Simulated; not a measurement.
System: LuBrCl (a slab or sheet, periodic in two directions).

Structure:
```yaml
crystal:
  lattice:
    - [3.65484, 0.00000, 0.00000]
    - [-1.82742, 3.16518, 0.00000]
    - [0.00000, 0.00000, 32.00000]
  atoms:
    - { symbol: Lu, position: [0.00000, 0.00000, 0.50195] }
    - { symbol: Cl, position: [0.33333, 0.66667, 0.55318] }
    - { symbol: Br, position: [0.66667, 0.33333, 0.44487] }
```

Computed with an electronic-structure code: a free-standing sheet in an external electric field along +c, atoms held, the sheet is isolated along c, plane waves with PAW datasets, Γ-centred k mesh. Level: PBE with D3(BJ), no spin polarisation.

| setting | value |
| --- | --- |
| wave cutoff | 420 eV |
| k mesh | 15×15×1 |
| occupations | Gaussian |
| smearing width | 0.1 eV |
| cell kind | slab |
| boundary | isolated |

What does the calculation give for the energy change against field along the normal? The field along the normal takes the values −0.20, 0.00, 0.10, 0.20, 0.35 V/Å.

A parabola through the points at small field, E = −pF − αF²/2, gives a polarisability α of 0.32 e·Å²/V per cell and a dipole p of −0.013 e·Å, which tilts the curve. Among the computed points the energy change is highest at 0.00 V/Å and falls on both sides, to −8.97 meV/cell at −0.20 V/Å and −14.70 meV/cell at 0.35 V/Å, as the field polarises the system.

| field along the normal (V/Å) | energy change (meV/cell) |
| --- | --- |
| −0.20 | −8.97 |
| 0.00 | 0.00 |
| 0.10 | −0.23 |
| 0.20 | −3.63 |
| 0.35 | −14.70 |

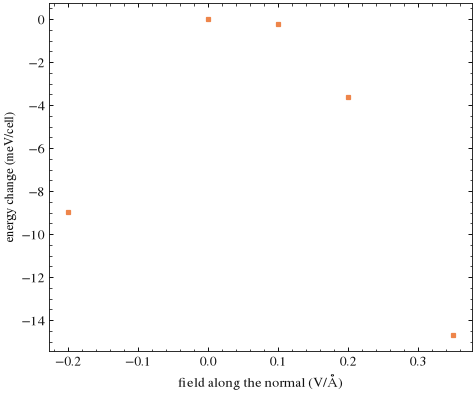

Note: no spin polarisation, a magnetic state may lie lower; no spin-orbit coupling, which matters for these elements; xc potential rough in thin density.

Run times: 4 timed runs behind this (PBE+D3(BJ) single point; inputs of 3 atoms) took 9.8 to 12 s of wall time each, on 4 threads of Intel Xeon at 2.6 GHz (Ice Lake). Launch command: `dft run input.yaml --threads 4 --pin off --max-ram 10240MiB --backend cpu --events-out ev --progress --plain --runs-dir out`. The hosts were shared, and the program was a development build.
